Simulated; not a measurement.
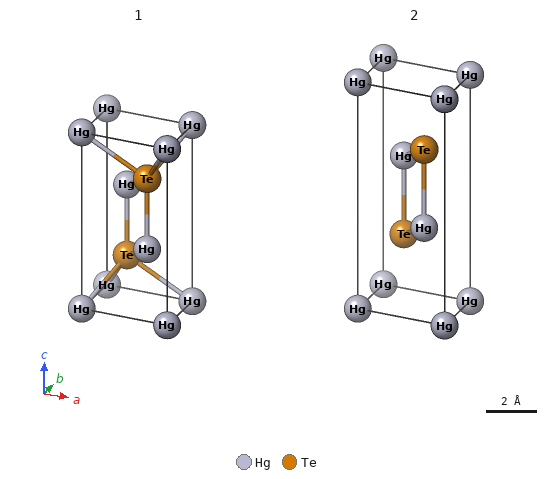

Two geometries of crystalline Hg3Te2 (built on the A-type sesquioxide_164 type) (coarse preliminary run), drawn at one scale. One is the start of a relaxation, the other its converged end. Style: ball-and-stick. Shown: the cell of the calculation, slightly off an axis.

Theory: DFT PBE, scalar-relativistic, plane waves, PAW. Set-up: plane-wave cutoff 420 eV; k-point mesh 6 × 6 × 4; occupations gaussian; smearing width 0.1 eV; no spin polarisation; cell and atoms relaxed; force threshold 0.04 eV/Å; at most 70 steps.

Which one is relaxed?

Answer. Structure 2 is the relaxed one. Case: anti-A-type sesquioxide type (P-3m1, No. 164). Over 8 accepted moves (10 points after the start) the energy falls by 128 meV per atom. The largest force component goes from 0.85 to 0.017 eV/Å. Pressure: 8.13 GPa at the start and −0.02 GPa at the end. At 2 points the geometry stayed and the basis and grid were re-selected for the new cell (energy shift of 5.7 meV per atom at most each time). The largest moves relative to the cell, 0.36 Å, are those of Te atoms. By element the largest moves are Te 0.36 Å, Hg 0.15 Å. The volume changes by +32.7 %, with a = b 4.677 → 4.755 Å (+1.7 %), c 7.277 → 9.345 Å (+28.4 %). Among the contacts that change: Hg–Te 3.236 → 3.813 Å, Hg–Te 2.911 → 3.236 Å, Hg–Te 2.817 → 2.864 Å. The space group stays P-3m1 (No. 164).

Timing: the PBE cell relaxation behind this (5 atoms in its input) took 2.6 min on one thread of Arm Neoverse V1, with a peak memory of 0.51 GiB. The command was `dft run input.yaml --threads 1 --pin off --max-ram 2560MiB --backend cpu --events-out ev --progress --plain --runs-dir out`. The host was shared with other jobs. The program was a development build.
